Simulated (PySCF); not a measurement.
**perfluoroethane (C₂F₆): electronic excitations at several levels of theory**

How much do the electronic excitations of perfluoroethane (C₂F₆) (`FC(F)(F)C(F)(F)F`) depend on the level of theory, and what does each level cost?

The runs use PySCF 2.14.0, with density-fitted response routines of our own; the level of theory stands in each step. All values are computed, except where a source is named. Atoms are numbered from 0 throughout.

## 1. The starting structure

8 atoms, charge 0, multiplicity 1; geometry from: GFN2-xTB. The atoms were then displaced at random by about 0.01 Å, so the start is not that level's minimum.

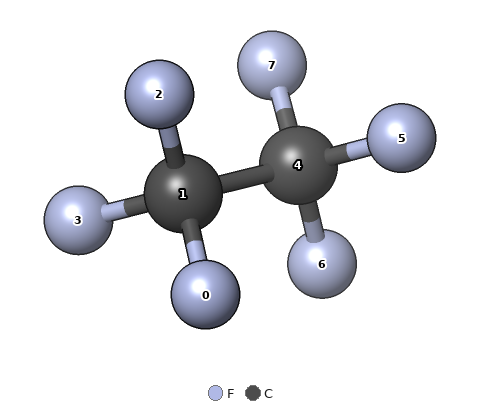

As it starts; fluorine light blue, carbon dark grey, atoms numbered; sticks join atoms by distance.

## 2. Optimising the geometry at PBE0-D3(BJ)/def2-SVP

The job: settings as JSON, then the geometry in Å.

```
{"job": {"xc": "PBE0", "basis": "def2-SVP", "d3": "d3bj", "grid": 1, "shake": 0.01, "kind": "geom"}, "charge": 0, "multiplicity": 1}
F      1.419820    -0.317880    -1.027570
C      0.762510    -0.073700     0.112620
F      1.240060     1.036530     0.647360
F      1.049880    -1.081030     0.931630
C     -0.768570     0.065980    -0.132890
F     -1.024350     1.089550    -0.945340
F     -1.246850    -1.039790    -0.659910
F     -1.377370     0.301190     1.021650
```

Started as:

```
$ OMP_NUM_THREADS=1 python probes_run.py task.json out
```

This one command runs all jobs of the session in turn.

Log:

```text
step   0  E = -674.12231846  max force = 0.018011
step   1  E = -674.11625716  max force = 0.023251
step   2  E = -674.12192522  max force = 0.011286
step   3  E = -674.12357866  max force = 0.007060
step   4  E = -674.12387435  max force = 0.003100
step   5  E = -674.12389936  max force = 0.000921
step   6  E = -674.12390502  max force = 0.000357
optimisation converged
```

Run time: 33 s. Hardware: 1 thread of Arm Neoverse V2, shared host; peak memory 0.47 GiB.

Relaxation path: (the energy doesn't fall at every step)

```tsv
step	energy from step 0 (eV)	largest force component (eV/Å)
0	0.0000	0.9262
1	0.1649	1.1956
2	0.0107	0.5803
3	-0.0343	0.3630
4	-0.0423	0.1594
5	-0.0430	0.0474
6	-0.0432	0.0184
```

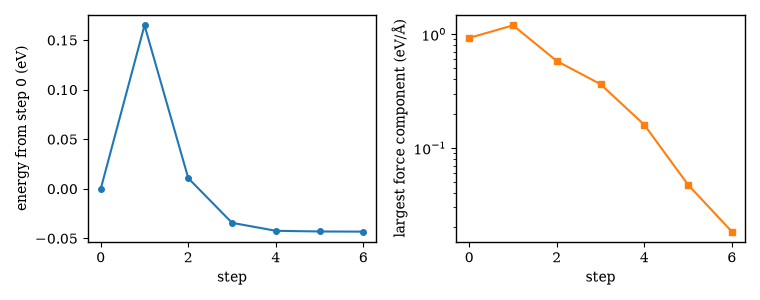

Energy and force, step by step.

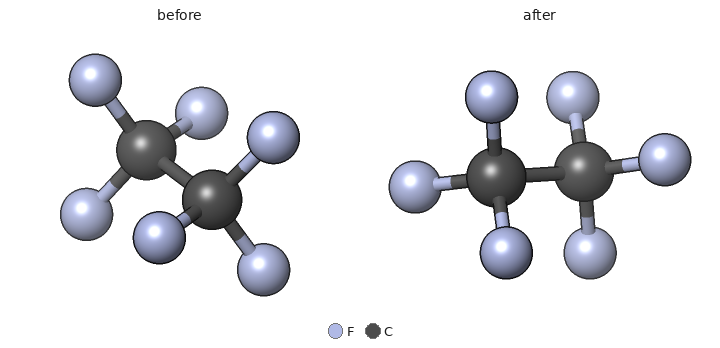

Before and after, at one scale.

Distances of close pairs at the start and the end, largest changes first:

```tsv
bond	before (Å)	after (Å)	change (Å)
C1–C4	1.557	1.542	-0.015
F0–C1	1.339	1.324	-0.014
C4–F6	1.315	1.324	+0.009
C4–F5	1.332	1.324	-0.008
C1–F3	1.330	1.324	-0.006
C4–F7	1.326	1.324	-0.003
C1–F2	1.322	1.324	+0.002
```

The final coordinates are the input of the step that follows.

```tsv
at the end point	value
point group (found at 0.08 Å tolerance)	D3d
rotational constants (GHz, main isotopes)	2.856, 1.859, 1.858
dipole moment (D)	0.00
```

## 3. Excited states and response: LDA/def2-SVPD

The job: settings as JSON, then the geometry in Å.

```
{"job": {"kind": "uv", "xc": "LDA", "basis": "def2-SVPD", "ip": true}, "charge": 0, "multiplicity": 1}
F      0.813432    -0.269314     1.515507
C     -0.075950     0.283352     0.705126
F      0.109619     1.593830     0.684633
F     -1.293889     0.022297     1.153277
C      0.089054    -0.288380    -0.717743
F      1.296357     0.000174    -1.177329
F     -0.064707    -1.602776    -0.691097
F     -0.819771     0.239680    -1.522119
```

With the program's defaults for keys left out, this is: TDDFT LDA/def2-SVPD, vertical, gas phase, core orbitals frozen in the response.

Log:

```text
coarse grid: 8688 points
cycle   1  E = -670.2013352757  dE =  1.416e+00  |g| = 1.015e+00  |ddm| = 3.419e+00
cycle   2  E = -669.6251906354  dE =  5.761e-01  |g| = 2.192e+00  |ddm| = 2.287e+00
cycle   3  E = -670.3743646478  dE = -7.492e-01  |g| = 4.836e-02  |ddm| = 1.529e+00
cycle   4  E = -670.3746754867  dE = -3.108e-04  |g| = 2.165e-02  |ddm| = 7.536e-02
cycle   5  E = -670.3747426882  dE = -6.720e-05  |g| = 4.466e-03  |ddm| = 1.710e-02
cycle   6  E = -670.3747469244  dE = -4.236e-06  |g| = 6.540e-04  |ddm| = 4.597e-03
final grid: 92040 points
cycle   7  E = -670.3955576357  dE = -5.534e-05  |g| = 3.761e-03  |ddm| = 5.186e-02
cycle   8  E = -670.3955542940  dE =  3.342e-06  |g| = 6.027e-03  |ddm| = 5.932e-03
cycle   9  E = -670.3955595171  dE = -5.223e-06  |g| = 8.331e-04  |ddm| = 3.984e-03
cycle  10  E = -670.3955596421  dE = -1.251e-07  |g| = 1.640e-04  |ddm| = 7.877e-04
cycle  11  E = -670.3955596455  dE = -3.348e-09  |g| = 8.420e-05  |ddm| = 1.469e-04
cycle  12  E = -670.3955596466  dE = -1.119e-09  |g| = 1.445e-05  |ddm| = 6.650e-05
cycle  13  E = -670.3955596466  dE = -3.183e-11  |g| = 3.132e-06  |ddm| = 1.278e-05
converged SCF energy = -670.3955596466

Static polarisability (au): isotropic 33.555, principal 33.418 33.426 33.821

Singlet excitations
state   eV       nm        f      main configurations
  1  10.0266    123.7   0.00000   H->L 1.00
  2  10.5114    118.0   0.02610   H->L+1 0.93
  3  10.5184    117.9   0.02587   H->L+2 0.93
  4  10.8401    114.4   0.00000   H-1->L 1.00
  5  11.0331    112.4   0.00000   H-2->L 0.99
  6  11.0606    112.1   0.10504   H->L+3 1.00
  7  11.1418    111.3   0.02322   H-1->L+1 0.92
  8  11.1493    111.2   0.02287   H-1->L+2 0.92
  9  11.2189    110.5   0.00000   H-4->L 0.80, H-2->L+1 0.17
 10  11.2197    110.5   0.00000   H-3->L 0.81, H-2->L+2 0.15

Triplet excitations (Tamm-Dancoff, eV): 9.8437 9.8527 9.9440 10.7789
Vertical ionisation energy (delta-SCF) = 13.4808 eV
```

It took 66 s on 1 thread of Arm Neoverse V2, shared host; peak memory 0.49 GiB.

Frontier orbitals and where they lie:

```tsv
orbital	eV	atoms
HOMO−3	-11.12	F7 27 %, F0 26 %, F3 15 %
HOMO−2	-10.92	F0 17 %, F5 17 %, F7 17 %
HOMO−1	-10.72	F0 17 %, F7 17 %, F5 17 %
HOMO	-9.90	C1 14 %, C4 14 %, F3 12 %
LUMO	0.09	C1 21 %, C4 21 %, F7 10 %
LUMO+1	0.18	C1 18 %, C4 18 %, F0 15 %
LUMO+2	0.19	C1 18 %, C4 18 %, F2 14 %
```

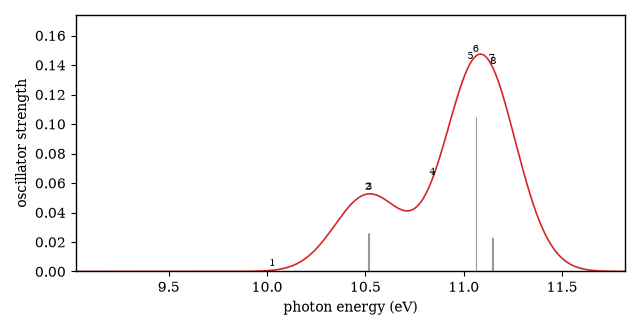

Absorption spectrum from the 10 singlet states computed; above the last one it falls off for lack of states. Lines are broadened to a width of 0.40 eV (Gaussian).

Ground-state properties from the same run:

```tsv
property	computed
dipole moment (D)	0.00
polarisability (Å³)	4.97
HOMO–LUMO gap (eV)	9.99
−ε(HOMO) (eV)	9.90
```

## 4. TDDFT and polarisability: PBE/def2-SVPD

Settings changed since step 3:

```diff
@@ -1,2 +1,2 @@
-{"job": {"kind": "uv", "xc": "LDA", "basis": "def2-SVPD", "ip": true}, "charge": 0, "multiplicity": 1}
+{"job": {"kind": "uv", "xc": "PBE", "basis": "def2-SVPD", "ip": true}, "charge": 0, "multiplicity": 1}
 F      0.813432    -0.269314     1.515507
```

Method: TDDFT PBE/def2-SVPD, vertical, gas phase, core orbitals frozen in the response.

Log:

```text
coarse grid: 8688 points
cycle   1  E = -673.8637805322  dE =  1.445e+00  |g| = 1.083e+00  |ddm| = 3.361e+00
cycle   2  E = -673.2331508488  dE =  6.306e-01  |g| = 2.298e+00  |ddm| = 2.340e+00
cycle   3  E = -674.0576618424  dE = -8.245e-01  |g| = 4.114e-02  |ddm| = 1.593e+00
cycle   4  E = -674.0579053275  dE = -2.435e-04  |g| = 1.512e-02  |ddm| = 7.170e-02
cycle   5  E = -674.0579456118  dE = -4.028e-05  |g| = 1.685e-03  |ddm| = 1.788e-02
cycle   6  E = -674.0579460221  dE = -4.103e-07  |g| = 6.621e-04  |ddm| = 1.959e-03
final grid: 92040 points
cycle   7  E = -674.1731029444  dE = -4.707e-05  |g| = 1.163e-02  |ddm| = 6.426e-02
cycle   8  E = -674.1730461565  dE =  5.679e-05  |g| = 2.220e-02  |ddm| = 2.183e-02
cycle   9  E = -674.1731246838  dE = -7.853e-05  |g| = 3.667e-04  |ddm| = 1.455e-02
cycle  10  E = -674.1731246991  dE = -1.536e-08  |g| = 2.008e-04  |ddm| = 5.681e-04
cycle  11  E = -674.1731247051  dE = -5.965e-09  |g| = 5.284e-05  |ddm| = 1.706e-04
cycle  12  E = -674.1731247055  dE = -4.329e-10  |g| = 9.623e-06  |ddm| = 4.391e-05
converged SCF energy = -674.1731247055

Static polarisability (au): isotropic 33.612, principal 33.499 33.506 33.831

Singlet excitations
state   eV       nm        f      main configurations
  1   9.7664    126.9   0.00000   H->L 1.00
  2  10.4583    118.6   0.02518   H->L+1 0.93
  3  10.4636    118.5   0.02503   H->L+2 0.93
  4  10.5609    117.4   0.00000   H-1->L 1.00
  5  10.7419    115.4   0.10363   H->L+3 1.00
  6  10.7528    115.3   0.00000   H-2->L 1.00
  7  10.9468    113.3   0.00000   H-3->L 0.99
  8  10.9475    113.3   0.00000   H-4->L 0.99
  9  11.1377    111.3   0.01591   H-1->L+1 0.92
 10  11.1439    111.3   0.01565   H-1->L+2 0.92

Triplet excitations (Tamm-Dancoff, eV): 9.6675 9.8177 9.8262 10.4963
Vertical ionisation energy (delta-SCF) = 13.1892 eV
```

Run time: 100 s. Hardware: 1 thread of Arm Neoverse V2, shared host; peak memory 0.64 GiB.

In short: HOMO -9.65 eV, LUMO 0.07 eV; lowest singlet 9.77 eV.

## 5. Ultraviolet spectrum: B3LYP/def2-SVPD

Settings changed since step 4:

```diff
@@ -1,2 +1,2 @@
-{"job": {"kind": "uv", "xc": "PBE", "basis": "def2-SVPD", "ip": true}, "charge": 0, "multiplicity": 1}
+{"job": {"kind": "uv", "xc": "B3LYP", "basis": "def2-SVPD", "ip": true}, "charge": 0, "multiplicity": 1}
 F      0.813432    -0.269314     1.515507
```

Level: TDDFT B3LYP/def2-SVPD, vertical, gas phase, core orbitals frozen in the response.

Log:

```text
coarse grid: 8688 points
cycle   1  E = -674.4818699037  dE =  1.536e+00  |g| = 1.182e+00  |ddm| = 3.265e+00
cycle   2  E = -674.0929956581  dE =  3.889e-01  |g| = 2.003e+00  |ddm| = 2.205e+00
cycle   3  E = -674.7191155753  dE = -6.261e-01  |g| = 4.564e-02  |ddm| = 1.376e+00
cycle   4  E = -674.7193884434  dE = -2.729e-04  |g| = 2.152e-02  |ddm| = 6.645e-02
cycle   5  E = -674.7194597583  dE = -7.131e-05  |g| = 2.962e-03  |ddm| = 1.676e-02
cycle   6  E = -674.7194614873  dE = -1.729e-06  |g| = 4.013e-04  |ddm| = 3.649e-03
final grid: 92040 points
cycle   7  E = -674.8010981165  dE = -3.556e-05  |g| = 5.515e-03  |ddm| = 5.095e-02
cycle   8  E = -674.8010931505  dE =  4.966e-06  |g| = 7.963e-03  |ddm| = 7.964e-03
cycle   9  E = -674.8011025582  dE = -9.408e-06  |g| = 4.358e-04  |ddm| = 4.931e-03
cycle  10  E = -674.8011025944  dE = -3.625e-08  |g| = 7.499e-05  |ddm| = 4.618e-04
cycle  11  E = -674.8011025954  dE = -1.013e-09  |g| = 1.815e-05  |ddm| = 6.713e-05
cycle  12  E = -674.8011025954  dE = -3.638e-11  |g| = 8.303e-06  |ddm| = 1.706e-05
converged SCF energy = -674.8011025954

Static polarisability (au): isotropic 31.903, principal 31.858 31.865 31.985

Singlet excitations
state   eV       nm        f      main configurations
  1  10.8192    114.6   0.00000   H->L 0.99
  2  11.3642    109.1   0.03072   H->L+1 0.94
  3  11.3705    109.0   0.03057   H->L+2 0.94
  4  11.8147    104.9   0.00037   H-1->L 0.96
  5  11.8255    104.8   0.13857   H->L+3 0.99
  6  12.0052    103.3   0.00000   H-2->L 0.94
  7  12.2035    101.6   0.00000   H-3->L 0.97
  8  12.2044    101.6   0.00000   H-4->L 0.97
  9  12.3892    100.1   0.01842   H-1->L+1 0.83
 10  12.3957    100.0   0.01814   H-1->L+2 0.83

Triplet excitations (Tamm-Dancoff, eV): 10.6275 10.6365 10.7144 11.6868
Vertical ionisation energy (delta-SCF) = 14.0469 eV
```

Wall time 63 s (1 thread of Arm Neoverse V2, shared host); peak memory 0.82 GiB.

This run: HOMO -11.36 eV, LUMO 0.40 eV; lowest singlet 10.82 eV.

## 6. Excited states and response: PBE0/def2-SVPD

Settings changed since step 5:

```diff
@@ -1,2 +1,2 @@
-{"job": {"kind": "uv", "xc": "B3LYP", "basis": "def2-SVPD", "ip": true}, "charge": 0, "multiplicity": 1}
+{"job": {"kind": "uv", "xc": "PBE0", "basis": "def2-SVPD", "ip": true}, "charge": 0, "multiplicity": 1}
 F      0.813432    -0.269314     1.515507
```

With the program's defaults for keys left out, this is: TDDFT PBE0/def2-SVPD, vertical, gas phase, core orbitals frozen in the response.

Log:

```text
coarse grid: 8688 points
cycle   1  E = -673.8546977429  dE =  1.547e+00  |g| = 1.136e+00  |ddm| = 3.306e+00
cycle   2  E = -673.5752323098  dE =  2.795e-01  |g| = 1.784e+00  |ddm| = 2.074e+00
cycle   3  E = -674.0774968621  dE = -5.023e-01  |g| = 4.999e-02  |ddm| = 1.264e+00
cycle   4  E = -674.0778379887  dE = -3.411e-04  |g| = 2.100e-02  |ddm| = 6.692e-02
cycle   5  E = -674.0779081528  dE = -7.016e-05  |g| = 2.395e-03  |ddm| = 1.596e-02
cycle   6  E = -674.0779092124  dE = -1.060e-06  |g| = 3.859e-04  |ddm| = 3.228e-03
final grid: 92040 points
cycle   7  E = -674.1636364870  dE = -3.393e-05  |g| = 5.728e-03  |ddm| = 4.529e-02
cycle   8  E = -674.1636311234  dE =  5.364e-06  |g| = 8.287e-03  |ddm| = 9.563e-03
cycle   9  E = -674.1636419463  dE = -1.082e-05  |g| = 1.332e-04  |ddm| = 5.435e-03
cycle  10  E = -674.1636419495  dE = -3.198e-09  |g| = 4.322e-05  |ddm| = 2.336e-04
cycle  11  E = -674.1636419497  dE = -2.847e-10  |g| = 1.653e-05  |ddm| = 6.112e-05
converged SCF energy = -674.1636419497

Static polarisability (au): isotropic 31.499, principal 31.456 31.464 31.578

Singlet excitations
state   eV       nm        f      main configurations
  1  11.1244    111.5   0.00000   H->L 0.99
  2  11.5768    107.1   0.03339   H->L+1 0.92
  3  11.5836    107.0   0.03326   H->L+2 0.92
  4  12.1339    102.2   0.15122   H->L+3 0.98
  5  12.2203    101.5   0.00001   H-1->L 0.95
  6  12.4008    100.0   0.00000   H-2->L 0.90
  7  12.6105     98.3   0.00000   H-3->L 0.95
  8  12.6114     98.3   0.00000   H-4->L 0.95
  9  12.7034     97.6   0.01968   H-1->L+1 0.77
 10  12.7101     97.5   0.01933   H-1->L+2 0.76

Triplet excitations (Tamm-Dancoff, eV): 10.7134 10.7229 10.9937 11.9709
Vertical ionisation energy (delta-SCF) = 14.0435 eV
```

It took 67 s on 1 thread of Arm Neoverse V2, shared host; peak memory 0.82 GiB.

Key values: HOMO -11.57 eV, LUMO 0.74 eV; lowest singlet 11.12 eV.

## 7. Ultraviolet spectrum: BHandHLYP/def2-SVPD

Settings changed since step 6:

```diff
@@ -1,2 +1,2 @@
-{"job": {"kind": "uv", "xc": "PBE0", "basis": "def2-SVPD", "ip": true}, "charge": 0, "multiplicity": 1}
+{"job": {"kind": "uv", "xc": "BHandHLYP", "basis": "def2-SVPD", "ip": true}, "charge": 0, "multiplicity": 1}
 F      0.813432    -0.269314     1.515507
```

Method: TDDFT BHandHLYP/def2-SVPD, vertical, gas phase, core orbitals frozen in the response.

Log:

```text
coarse grid: 8688 points
cycle   1  E = -674.2160344130  dE =  1.645e+00  |g| = 1.217e+00  |ddm| = 3.219e+00
cycle   2  E = -674.1596445043  dE =  5.639e-02  |g| = 1.430e+00  |ddm| = 1.928e+00
cycle   3  E = -674.4825554401  dE = -3.229e-01  |g| = 6.706e-02  |ddm| = 1.043e+00
cycle   4  E = -674.4832993716  dE = -7.439e-04  |g| = 2.242e-02  |ddm| = 8.496e-02
cycle   5  E = -674.4833971663  dE = -9.779e-05  |g| = 2.256e-03  |ddm| = 2.161e-02
cycle   6  E = -674.4833986841  dE = -1.518e-06  |g| = 4.817e-04  |ddm| = 4.464e-03
final grid: 92040 points
cycle   7  E = -674.5371092308  dE = -1.619e-05  |g| = 3.058e-03  |ddm| = 3.377e-02
cycle   8  E = -674.5371092481  dE = -1.730e-08  |g| = 3.127e-03  |ddm| = 4.189e-03
cycle   9  E = -674.5371106703  dE = -1.422e-06  |g| = 1.815e-04  |ddm| = 1.951e-03
cycle  10  E = -674.5371106764  dE = -6.068e-09  |g| = 7.317e-05  |ddm| = 2.723e-04
cycle  11  E = -674.5371106774  dE = -1.022e-09  |g| = 4.257e-06  |ddm| = 6.694e-05
cycle  12  E = -674.5371106774  dE = -5.230e-12  |g| = 1.725e-06  |ddm| = 7.417e-06
converged SCF energy = -674.5371106774

Static polarisability (au): isotropic 29.970, principal 29.948 29.979 29.983

Singlet excitations
state   eV       nm        f      main configurations
  1  12.1890    101.7   0.00000   H->L 0.97
  2  12.5027     99.2   0.03948   H->L+2 0.68, H->L+7 0.17
  3  12.5100     99.1   0.03934   H->L+3 0.68, H->L+8 0.13, H->L+10 0.11
  4  13.2206     93.8   0.20418   H->L+1 0.94
  5  13.3979     92.5   0.00001   H-1->L 0.81, H-2->L+1 0.11
  6  13.5388     91.6   0.00000   H-2->L 0.72, H-1->L+1 0.17
  7  13.7626     90.1   0.00000   H-3->L 0.77
  8  13.7632     90.1   0.00001   H-4->L 0.77
  9  13.9129     89.1   0.01503   H-1->L+2 0.40, H->L+3 0.10, H->L+8 0.10
 10  13.9164     89.1   0.01424   H-1->L+3 0.39, H->L+7 0.14, H->L+2 0.10

Triplet excitations (Tamm-Dancoff, eV): 11.5581 11.5676 12.0374 13.0027
Vertical ionisation energy (delta-SCF) = 14.8470 eV
```

Run time: 49 s. Hardware: 1 thread of Arm Neoverse V2, shared host; peak memory 0.81 GiB.

Key values: HOMO -13.53 eV, LUMO 1.08 eV; lowest singlet 12.19 eV.

## 8. Excited states and response: CAM-B3LYP/def2-SVPD

Settings changed since step 7:

```diff
@@ -1,2 +1,2 @@
-{"job": {"kind": "uv", "xc": "BHandHLYP", "basis": "def2-SVPD", "ip": true}, "charge": 0, "multiplicity": 1}
+{"job": {"kind": "uv", "xc": "CAM-B3LYP", "basis": "def2-SVPD", "ip": true}, "charge": 0, "multiplicity": 1}
 F      0.813432    -0.269314     1.515507
```

Level: TDDFT CAM-B3LYP/def2-SVPD, vertical, gas phase, core orbitals frozen in the response.

Log:

```text
coarse grid: 8688 points
cycle   1  E = -674.2809511838  dE =  1.652e+00  |g| = 1.257e+00  |ddm| = 3.179e+00
cycle   2  E = -674.1259331110  dE =  1.550e-01  |g| = 1.685e+00  |ddm| = 2.088e+00
cycle   3  E = -674.5634498784  dE = -4.375e-01  |g| = 6.833e-02  |ddm| = 1.161e+00
cycle   4  E = -674.5641696589  dE = -7.198e-04  |g| = 2.288e-02  |ddm| = 8.246e-02
cycle   5  E = -674.5642622206  dE = -9.256e-05  |g| = 2.505e-03  |ddm| = 2.111e-02
cycle   6  E = -674.5642640291  dE = -1.808e-06  |g| = 5.266e-04  |ddm| = 5.216e-03
final grid: 92040 points
cycle   7  E = -674.6469394792  dE = -2.949e-05  |g| = 4.551e-03  |ddm| = 3.986e-02
cycle   8  E = -674.6469385127  dE =  9.665e-07  |g| = 5.294e-03  |ddm| = 6.041e-03
cycle   9  E = -674.6469425345  dE = -4.022e-06  |g| = 2.763e-04  |ddm| = 3.142e-03
cycle  10  E = -674.6469425484  dE = -1.385e-08  |g| = 9.470e-05  |ddm| = 3.746e-04
cycle  11  E = -674.6469425501  dE = -1.701e-09  |g| = 9.598e-06  |ddm| = 8.818e-05
cycle  12  E = -674.6469425501  dE = -1.205e-11  |g| = 6.203e-06  |ddm| = 1.225e-05
converged SCF energy = -674.6469425501

Static polarisability (au): isotropic 31.608, principal 31.584 31.593 31.648

Singlet excitations
state   eV       nm        f      main configurations
  1  11.3825    108.9   0.00000   H->L 0.96
  2  11.7749    105.3   0.03044   H->L+2 0.74, H->L+6 0.19
  3  11.7820    105.2   0.03028   H->L+3 0.74, H->L+7 0.19
  4  12.3242    100.6   0.00001   H-1->L 0.83, H-2->L+1 0.11
  5  12.4478     99.6   0.20392   H->L+1 0.92
  6  12.4718     99.4   0.00000   H-2->L 0.75, H-1->L+1 0.17
  7  12.7157     97.5   0.00000   H-3->L 0.81
  8  12.7164     97.5   0.00000   H-4->L 0.81
  9  12.9078     96.1   0.02014   H-1->L+2 0.54, H-1->L+6 0.13
 10  12.9131     96.0   0.01947   H-1->L+3 0.53, H-1->L+7 0.12

Triplet excitations (Tamm-Dancoff, eV): 10.9390 10.9483 11.2411 12.1136
Vertical ionisation energy (delta-SCF) = 14.4041 eV
```

It took 77 s on 1 thread of Arm Neoverse V2, shared host; peak memory 0.88 GiB.

Key values: HOMO -13.18 eV, LUMO 1.22 eV; lowest singlet 11.38 eV.

## 9. Ultraviolet spectrum: wB97X-D/def2-SVPD

Settings changed since step 8:

```diff
@@ -1,2 +1,2 @@
-{"job": {"kind": "uv", "xc": "CAM-B3LYP", "basis": "def2-SVPD", "ip": true}, "charge": 0, "multiplicity": 1}
+{"job": {"kind": "uv", "xc": "wB97X-D", "basis": "def2-SVPD", "ip": true}, "charge": 0, "multiplicity": 1}
 F      0.813432    -0.269314     1.515507
```

Method: TDDFT wB97X-D/def2-SVPD, vertical, gas phase, core orbitals frozen in the response.

Log:

```text
coarse grid: 8688 points
cycle   1  E = -674.2409474946  dE =  1.653e+00  |g| = 1.267e+00  |ddm| = 3.204e+00
cycle   2  E = -674.1651018907  dE =  7.585e-02  |g| = 1.545e+00  |ddm| = 2.047e+00
cycle   3  E = -674.5326162612  dE = -3.675e-01  |g| = 6.880e-02  |ddm| = 1.089e+00
cycle   4  E = -674.5333671770  dE = -7.509e-04  |g| = 1.926e-02  |ddm| = 8.236e-02
cycle   5  E = -674.5334474563  dE = -8.028e-05  |g| = 2.391e-03  |ddm| = 2.525e-02
cycle   6  E = -674.5334495255  dE = -2.069e-06  |g| = 6.116e-04  |ddm| = 6.175e-03
final grid: 92040 points
cycle   7  E = -674.6149623214  dE = -1.719e-04  |g| = 9.864e-03  |ddm| = 1.425e-01
cycle   8  E = -674.6149660095  dE = -3.688e-06  |g| = 1.009e-02  |ddm| = 2.189e-02
cycle   9  E = -674.6149797699  dE = -1.376e-05  |g| = 9.010e-04  |ddm| = 5.883e-03
cycle  10  E = -674.6149799080  dE = -1.381e-07  |g| = 3.832e-04  |ddm| = 1.694e-03
cycle  11  E = -674.6149799330  dE = -2.500e-08  |g| = 2.378e-05  |ddm| = 5.469e-04
cycle  12  E = -674.6149799331  dE = -1.071e-10  |g| = 3.681e-06  |ddm| = 3.134e-05
converged SCF energy = -674.6149799331

Static polarisability (au): isotropic 31.484, principal 31.453 31.454 31.545

Singlet excitations
state   eV       nm        f      main configurations
  1  11.7152    105.8   0.00000   H->L 0.95
  2  11.8766    104.4   0.03450   H->L+1 0.72, H->L+4 0.21
  3  11.8923    104.3   0.03404   H->L+2 0.72, H->L+5 0.20
  4  12.6776     97.8   0.00002   H-1->L 0.80, H-2->L+3 0.12
  5  12.7458     97.3   0.21354   H->L+3 0.90
  6  12.8065     96.8   0.00000   H-2->L 0.71, H-1->L+3 0.18
  7  13.0502     95.0   0.01811   H-1->L+1 0.41, H-3->L 0.18, H-1->L+4 0.12
  8  13.0538     95.0   0.00512   H-4->L 0.54, H-1->L+2 0.12
  9  13.0566     95.0   0.00678   H-3->L 0.53, H-1->L+1 0.14
 10  13.0607     94.9   0.01878   H-1->L+2 0.42, H-4->L 0.16, H-1->L+5 0.12

Triplet excitations (Tamm-Dancoff, eV): 11.0012 11.0252 11.5915 12.4849
Vertical ionisation energy (delta-SCF) = 14.2096 eV
```

Run time: 54 s. Hardware: 1 thread of Arm Neoverse V2, shared host; peak memory 0.85 GiB.

In short: HOMO -13.54 eV, LUMO 2.33 eV; lowest singlet 11.72 eV.

(Continued in part 2 of 2.)
